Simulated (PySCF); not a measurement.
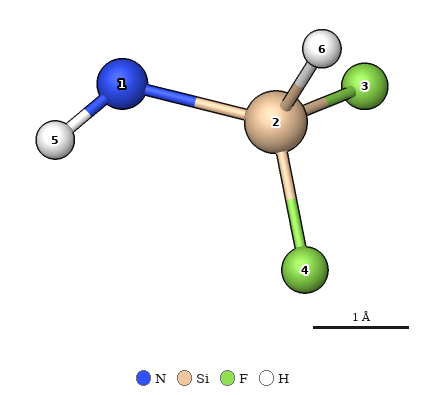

Fig. 1: The starting structure (ball-and-stick view, seen at a tilt; atoms are numbered from 1 in the order of the input). Bond lengths as drawn: F–Si 1.59 to 1.61 Å, H–N 0.98 Å, H–Si 1.51 Å and N–Si 1.70 Å.

**SiNH2F2 (charge +1): geometry relaxation (part 1 of 3)**

- system: SiNH2F2, charge +1
- method: HF/6-31G*, RHF (PySCF 2.14.0)

The atoms were displaced at random from an optimised geometry. The geometry is that of the parent species in another charge or spin state. Figures and captions count atoms from 1; the log counts them from 0 in places.

Input file (job.py):
```python
import numpy
from pyscf import gto, symm
from pyscf.hessian import thermo
from pyscf.geomopt.geometric_solver import kernel as optimise

mol = gto.M(
    atom='mol.xyz',
    max_memory=1860,
    charge=1,
    basis='6-31g*',
    verbose=3,
    spin=0,
)

mf = mol.RHF()
mf.conv_tol = 1e-10
mf = mf.newton()
converged, mol_eq = optimise(mf, maxsteps=80)
print('converged:', converged)
print(mol_eq.tostring())

mf.reset(mol_eq)
mol = mol_eq
mf.kernel()
etot = mf.e_tot
print('E = %.10f Eh' % etot)
hess = mf.Hessian().kernel()
modes = thermo.harmonic_analysis(mol, hess)
print('frequencies (1/cm)', numpy.round(modes['freq_wavenumber'], 1))
symm.geom.TOLERANCE = 1e-3  # for the symmetry number
th = thermo.thermo(mf, modes['freq_au'], 298.15, 101325)
thermo.dump_thermo(mol, th)
```

File mol.xyz:
```
6

N     -0.041244     1.019117    -0.898758
Si     0.181894    -0.224941     0.232967
F      1.577533    -0.956736     0.002476
F     -0.891896    -1.418544     0.195982
H     -0.944328     1.181554    -1.243463
H      0.183508     0.354339     1.632132
```

Machine: 1 thread of Intel Xeon (Granite Rapids), 12 GiB of memory available, shared host.

Launched with:
```bash
OMP_NUM_THREADS=1 python job.py
```

Output:
```
#|     Arguments passed to driver run_optimizer():      |#
customengine              <pyscf.geomopt.geometric_solver.PySCFEngine object>
maxiter                   80
----------------------------------------------------------
Custom engine selected.
Bonds will be generated from interatomic distances less than 1.20 times sum of covalent radii
18 internal coordinates being used (instead of 18 Cartesians)
Internal coordinate system (atoms numbered from 1):
Distance 1-2
Distance 1-5
Distance 2-3
Distance 2-4
Distance 2-6
Angle 2-1-5
Angle 1-2-3
Angle 1-2-4
Angle 1-2-6
Angle 3-2-4
Angle 3-2-6
Angle 4-2-6
Dihedral 5-1-2-3
Dihedral 5-1-2-4
Dihedral 5-1-2-6
Translation-X 1-6
Translation-Y 1-6
Translation-Z 1-6
Rotation-A 1-6
Rotation-B 1-6
Rotation-C 1-6
<class 'geometric.internal.Distance'> : 5
<class 'geometric.internal.Angle'> : 7
<class 'geometric.internal.Dihedral'> : 3
<class 'geometric.internal.TranslationX'> : 1
<class 'geometric.internal.TranslationY'> : 1
<class 'geometric.internal.TranslationZ'> : 1
<class 'geometric.internal.RotationA'> : 1
<class 'geometric.internal.RotationB'> : 1
<class 'geometric.internal.RotationC'> : 1
> ===== Optimization Info: ====
> Job type: Energy minimization
> Maximum number of optimization cycles: 80
> Initial / maximum trust radius (Angstrom): 0.100 / 0.300
> Convergence Criteria:
> Will converge when all 5 criteria are reached:
>  |Delta-E| < 1.00e-06
>  RMS-Grad  < 3.00e-04
>  Max-Grad  < 4.50e-04
>  RMS-Disp  < 1.20e-03
>  Max-Disp  < 1.80e-03
> === End Optimization Info ===

Geometry optimization cycle 1
Cartesian coordinates (Angstrom)
 Atom        New coordinates             dX        dY        dZ
   N  -0.041244   1.019117  -0.898758    0.000000  0.000000  0.000000
  Si   0.181894  -0.224941   0.232967   -0.000000  0.000000  0.000000
   F   1.577533  -0.956736   0.002476    0.000000  0.000000  0.000000
   F  -0.891896  -1.418544   0.195982    0.000000  0.000000  0.000000
   H  -0.944328   1.181554  -1.243463    0.000000 -0.000000  0.000000
   H   0.183508   0.354339   1.632132    0.000000  0.000000  0.000000

WARN: Mole.unit (angstrom) is changed to Bohr

converged SCF energy = -543.048456940692
--------------- SecondOrderRHF_Scanner gradients ---------------
         x                y                z
0 N    -0.0231200418    -0.0456111715     0.0309152357
1 Si    -0.0344720094     0.1445379092    -0.1018142885
2 F     0.0263731716    -0.0274089221     0.0099540104
3 F    -0.0166274390    -0.0417391920     0.0130478538
4 H     0.0409398666    -0.0147813473     0.0205174330
5 H     0.0069064522    -0.0149972764     0.0273797557
----------------------------------------------
cycle 1: E = -543.048456941  dE = -543.048  norm(grad) = 0.207579
Step    0 : Gradient = 8.474e-02/1.801e-01 (rms/max) Energy = -543.0484569407
Hessian Eigenvalues: 2.30000e-02 5.00000e-02 5.00000e-02 ... 5.00837e-01 5.13484e-01 5.26704e-01

Geometry optimization cycle 2
Cartesian coordinates (Angstrom)
 Atom        New coordinates             dX        dY        dZ
   N  -0.042191   0.997012  -0.848565   -0.000947 -0.022105  0.050193
  Si   0.224186  -0.346483   0.326258    0.042292 -0.121542  0.093291
   F   1.612380  -0.962066  -0.032111    0.034847 -0.005330 -0.034587
   F  -0.907337  -1.414392   0.161950   -0.015441  0.004152 -0.034032
   H  -0.964375   1.228806  -1.233979   -0.020047  0.047252  0.009484
   H   0.142804   0.451911   1.547784   -0.040704  0.097572 -0.084348
converged SCF energy = -543.084895733752
--------------- SecondOrderRHF_Scanner gradients ---------------
         x                y                z
0 N     0.0049969357    -0.0203488037     0.0188090790
1 Si    -0.0103896620     0.0484979108    -0.0298559250
2 F     0.0120256391    -0.0103731462     0.0014278195
3 F    -0.0072970205    -0.0132158848     0.0029462100
4 H    -0.0006160959    -0.0007306193    -0.0004054077
5 H     0.0012802036    -0.0038294568     0.0070782241
----------------------------------------------
cycle 2: E = -543.084895734  dE = -0.0364388  norm(grad) = 0.0685749
Step    1 : Displace = 9.411e-02/1.589e-01 (rms/max) Trust = 1.000e-01 (=) Grad = 2.800e-02/5.789e-02 (rms/max) E (change) = -543.0848957338 (-3.644e-02) Quality = 1.178
Hessian Eigenvalues: 2.30014e-02 5.00000e-02 5.00000e-02 ... 4.90427e-01 5.19989e-01 5.34786e-01

Geometry optimization cycle 3
Cartesian coordinates (Angstrom)
 Atom        New coordinates             dX        dY        dZ
   N  -0.034930   0.978258  -0.824445    0.007261 -0.018754  0.024120
  Si   0.238101  -0.411813   0.385282    0.013915 -0.065331  0.059025
   F   1.612126  -0.942175  -0.061889   -0.000254  0.019891 -0.029777
   F  -0.918568  -1.400731   0.129179   -0.011232  0.013661 -0.032771
   H  -0.955621   1.222689  -1.203219    0.008754 -0.006117  0.030760
   H   0.124359   0.508561   1.496428   -0.018445  0.056650 -0.051356
converged SCF energy = -543.088773952448
--------------- SecondOrderRHF_Scanner gradients ---------------
         x                y                z
0 N     0.0017957955    -0.0098783851     0.0098148661
1 Si     0.0007234558     0.0003346190    -0.0003131749
2 F    -0.0036099372     0.0026546280    -0.0017964239
3 F     0.0022899573     0.0042493850    -0.0023368940
4 H    -0.0006018101     0.0004782565    -0.0009091223
5 H    -0.0005974613     0.0021614966    -0.0044592511
----------------------------------------------
cycle 3: E = -543.088773952  dE = -0.00387822  norm(grad) = 0.0166214
Step    2 : Displace = 5.605e-02/8.913e-02 (rms/max) Trust = 1.414e-01 (+) Grad = 6.786e-03/1.404e-02 (rms/max) E (change) = -543.0887739524 (-3.878e-03) Quality = 0.833
Hessian Eigenvalues: 2.29547e-02 5.00000e-02 5.00000e-02 ... 5.04831e-01 5.28707e-01 5.34810e-01

Geometry optimization cycle 4
Cartesian coordinates (Angstrom)
 Atom        New coordinates             dX        dY        dZ
   N  -0.041294   0.999398  -0.854929   -0.006364  0.021140 -0.030484
  Si   0.235294  -0.402305   0.371767   -0.002807  0.009508 -0.013515
   F   1.614348  -0.948800  -0.043933    0.002222 -0.006625  0.017956
   F  -0.912226  -1.413382   0.153239    0.006342 -0.012652  0.024060
   H  -0.964344   1.243598  -1.226596   -0.008724  0.020909 -0.023377
   H   0.133690   0.476280   1.521788    0.009331 -0.032280  0.025360
converged SCF energy = -543.089674527542
--------------- SecondOrderRHF_Scanner gradients ---------------
         x                y                z
0 N     0.0005680315    -0.0045671417     0.0054689412
1 Si    -0.0000285856     0.0019392466    -0.0070113202
2 F    -0.0019104585     0.0003632428     0.0010949655
3 F     0.0016045175     0.0008877346     0.0009288779
4 H     0.0000300065     0.0005188287    -0.0003782633
5 H    -0.0002635113     0.0008580890    -0.0001032012
----------------------------------------------
cycle 4: E = -543.089674528  dE = -0.000900575  norm(grad) = 0.010698
Step    3 : Displace = 3.077e-02/4.240e-02 (rms/max) Trust = 2.000e-01 (+) Grad = 4.367e-03/7.275e-03 (rms/max) E (change) = -543.0896745275 (-9.006e-04) Quality = 1.132
Hessian Eigenvalues: 2.29471e-02 5.00000e-02 5.00000e-02 ... 4.87359e-01 5.19094e-01 5.34838e-01

Geometry optimization cycle 5
Cartesian coordinates (Angstrom)
 Atom        New coordinates             dX        dY        dZ
   N  -0.041945   1.006314  -0.871098   -0.000651  0.006916 -0.016169
  Si   0.235407  -0.400604   0.380670    0.000114  0.001701  0.008902
   F   1.614075  -0.945400  -0.044292   -0.000274  0.003400 -0.000360
   F  -0.914510  -1.409392   0.153782   -0.002284  0.003991  0.000543
   H  -0.968317   1.242063  -1.239102   -0.003973 -0.001535 -0.012506
   H   0.140757   0.461808   1.541378    0.007067 -0.014473  0.019590
converged SCF energy = -543.089952224439
--------------- SecondOrderRHF_Scanner gradients ---------------
         x                y                z
0 N     0.0000387379    -0.0016459471     0.0023772307
1 Si    -0.0001168994     0.0008307457    -0.0044586469
2 F    -0.0005196287    -0.0001751201     0.0009002887
3 F     0.0006551444    -0.0002993448     0.0009812676
4 H     0.0002152211     0.0005789255     0.0000684248
5 H    -0.0002725753     0.0007107408     0.0001314352
----------------------------------------------
cycle 5: E = -543.089952224  dE = -0.000277697  norm(grad) = 0.00570272
Step    4 : Displace = 1.439e-02/2.554e-02 (rms/max) Trust = 2.828e-01 (+) Grad = 2.328e-03/4.537e-03 (rms/max) E (change) = -543.0899522244 (-2.777e-04) Quality = 1.543
Hessian Eigenvalues: 2.30092e-02 5.00000e-02 5.00000e-02 ... 4.99964e-01 5.21166e-01 5.34623e-01

Geometry optimization cycle 6
Cartesian coordinates (Angstrom)
 Atom        New coordinates             dX        dY        dZ
   N  -0.042305   1.013762  -0.892350   -0.000361  0.007448 -0.021251
  Si   0.236289  -0.392813   0.401005    0.000882  0.007791  0.020336
   F   1.609159  -0.934384  -0.051777   -0.004915  0.011016 -0.007485
   F  -0.921022  -1.388060   0.145189   -0.006512  0.021332 -0.008593
   H  -0.973572   1.222413  -1.264466   -0.005255 -0.019650 -0.025364
   H   0.156918   0.433870   1.583735    0.016161 -0.027937  0.042357
converged SCF energy = -543.090177480647
--------------- SecondOrderRHF_Scanner gradients ---------------
         x                y                z
0 N    -0.0001783336     0.0008019981    -0.0012956792
1 Si    -0.0003663033    -0.0002125616     0.0003465373
2 F     0.0004357463    -0.0005156998     0.0002097525
3 F     0.0002248587    -0.0007974868     0.0003143505
4 H     0.0000547752     0.0006169153     0.0005030654
5 H    -0.0001707434     0.0001068348    -0.0000780265
----------------------------------------------
cycle 6: E = -543.090177481  dE = -0.000225256  norm(grad) = 0.00214982
Step    5 : Displace = 3.068e-02/5.358e-02 (rms/max) Trust = 3.000e-01 (+) Grad = 8.777e-04/1.534e-03 (rms/max) E (change) = -543.0901774806 (-2.253e-04) Quality = 1.162
Hessian Eigenvalues: 1.92440e-02 5.00000e-02 5.00000e-02 ... 5.02888e-01 5.25518e-01 5.34605e-01

Geometry optimization cycle 7
Cartesian coordinates (Angstrom)
 Atom        New coordinates             dX        dY        dZ
   N  -0.042489   1.015691  -0.892224   -0.000184  0.001929  0.000126
  Si   0.236980  -0.389124   0.407132    0.000691  0.003689  0.006126
   F   1.606991  -0.928363  -0.057377   -0.002169  0.006021 -0.005600
   F  -0.925971  -1.375187   0.139616   -0.004948  0.012873 -0.005573
   H  -0.973389   1.207220  -1.274632    0.000182 -0.015194 -0.010166
   H   0.163346   0.424553   1.598821    0.006428 -0.009318  0.015086
converged SCF energy = -543.090227193852
--------------- SecondOrderRHF_Scanner gradients ---------------
         x                y                z
0 N    -0.0001337790     0.0005474675    -0.0015258526
1 Si    -0.0001042677    -0.0004948771     0.0009787222
2 F     0.0004041933    -0.0002880166     0.0000364768
3 F     0.0000478276    -0.0004616343    -0.0000783294
4 H    -0.0000676780     0.0005437416     0.0005378555
5 H    -0.0001462962     0.0001533189     0.0000511274
----------------------------------------------
cycle 7: E = -543.090227194  dE = -4.97132e-05  norm(grad) = 0.0022284
Step    6 : Displace = 1.316e-02/1.897e-02 (rms/max) Trust = 3.000e-01 (=) Grad = 9.097e-04/1.627e-03 (rms/max) E (change) = -543.0902271939 (-4.971e-05) Quality = 1.571
Hessian Eigenvalues: 7.64903e-03 5.00000e-02 5.00000e-02 ... 4.92636e-01 5.18317e-01 5.34836e-01

Geometry optimization cycle 8
Cartesian coordinates (Angstrom)
 Atom        New coordinates             dX        dY        dZ
   N  -0.043711   1.021878  -0.883022   -0.001221  0.006187  0.009202
  Si   0.237108  -0.381926   0.414978    0.000128  0.007198  0.007846
   F   1.601863  -0.916482  -0.069635   -0.005128  0.011881 -0.012258
   F  -0.935339  -1.353267   0.133110   -0.009369  0.021921 -0.006506
   H  -0.968778   1.176471  -1.295588    0.004612 -0.030748 -0.020956
   H   0.174324   0.408114   1.621492    0.010978 -0.016438  0.022671
converged SCF energy = -543.090296192243
--------------- SecondOrderRHF_Scanner gradients ---------------
         x                y                z
0 N    -0.0000095134    -0.0005154772    -0.0010186119
1 Si     0.0003933871    -0.0001849147     0.0010573799
2 F     0.0000488565     0.0001928787     0.0000967346
3 F    -0.0001638336     0.0002431782    -0.0005685067
4 H    -0.0002360695     0.0003327886     0.0005759052
5 H    -0.0000328270    -0.0000684536    -0.0001429012
----------------------------------------------
cycle 8: E = -543.090296192  dE = -6.89984e-05  norm(grad) = 0.00189548
Step    7 : Displace = 2.407e-02/3.718e-02 (rms/max) Trust = 3.000e-01 (=) Grad = 7.738e-04/1.143e-03 (rms/max) E (change) = -543.0902961922 (-6.900e-05) Quality = 1.368
Hessian Eigenvalues: 3.67909e-03 5.00000e-02 5.00000e-02 ... 5.00687e-01 5.24208e-01 5.34905e-01

Geometry optimization cycle 9
Cartesian coordinates (Angstrom)
 Atom        New coordinates             dX        dY        dZ
   N  -0.046579   1.032225  -0.868759   -0.002869  0.010347  0.014263
  Si   0.235267  -0.375665   0.420994   -0.001841  0.006261  0.006016
   F   1.594664  -0.904046  -0.085234   -0.007198  0.012436 -0.015600
   F  -0.943100  -1.338631   0.133691   -0.007761  0.014636  0.000581
   H  -0.958612   1.148536  -1.321358    0.010165 -0.027935 -0.025770
   H   0.183827   0.392370   1.642003    0.009504 -0.015744  0.020511
converged SCF energy = -543.09035940112
--------------- SecondOrderRHF_Scanner gradients ---------------
         x                y                z
0 N     0.0001424752    -0.0012650600    -0.0004246895
1 Si     0.0006696964     0.0001705270     0.0001718131
2 F    -0.0002434400     0.0004083331     0.0003271478
3 F    -0.0002601915     0.0005645910    -0.0007627677
4 H    -0.0003655840     0.0001520953     0.0006188533
5 H     0.0000570438    -0.0000304864     0.0000696431
----------------------------------------------
cycle 9: E = -543.090359401  dE = -6.32089e-05  norm(grad) = 0.00203917
Step    8 : Displace = 2.390e-02/3.909e-02 (rms/max) Trust = 3.000e-01 (=) Grad = 8.325e-04/1.342e-03 (rms/max) E (change) = -543.0903594011 (-6.321e-05) Quality = 1.726
Hessian Eigenvalues: 7.31222e-04 5.00000e-02 5.00000e-02 ... 5.06282e-01 5.34764e-01 5.71051e-01

Geometry optimization cycle 10
Cartesian coordinates (Angstrom)
 Atom        New coordinates             dX        dY        dZ
   N  -0.086236   1.084821  -0.796699   -0.039656  0.052596  0.072060
  Si   0.218698  -0.347898   0.454489   -0.016569  0.027767  0.033495
   F   1.546678  -0.824611  -0.175619   -0.047986  0.079436 -0.090384
   F  -0.977620  -1.288571   0.162083   -0.034520  0.050060  0.028392
   H  -0.865630   1.025073  -1.460317    0.092982 -0.123463 -0.138959
   H   0.229577   0.305974   1.737399    0.045750 -0.086396  0.095396
converged SCF energy = -543.090873400172
```

Run time: the PySCF run behind this (6 atoms in its input) took 83 s (wall time) on one thread of Intel Xeon 6975P-C (Granite Rapids). The machine was shared, so the time is rough.
